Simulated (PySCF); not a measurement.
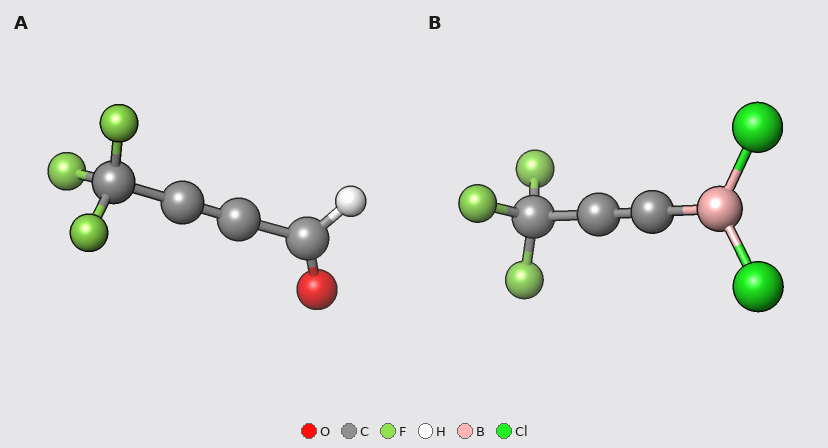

Two related species, optimised with PBE0-D3(BJ)/def2-SVP; properties computed with PySCF 2.14.0. Both: charge 0, singlet.

Identify both.

A is C4HF3O (O=CC#CC(F)(F)F), B is C3BCl2F3 (FC(F)(F)C#CB(Cl)Cl).

Compare them. With PBE0/pcSseg-1: dipole moment (D), HOMO–LUMO gap (eV), HOMO energy (Kohn–Sham orbital) (eV).

| quantity | A | B |
| --- | --- | --- |
| dipole moment (D) | 1.91 | 0.76 |
| HOMO–LUMO gap (eV) | 5.91 | 6.25 |
| HOMO energy (Kohn–Sham orbital) (eV) | −8.74 | −9.25 |

Each is one conformer, and no frequency run is at hand to confirm it as a minimum.

Run times: 4 timed runs behind this (inputs of 9 atoms) needed 22 to 74 s of wall time each, on one thread of Arm Neoverse N1 or Arm Neoverse V1. The hosts were shared with other jobs, which can slow a run.
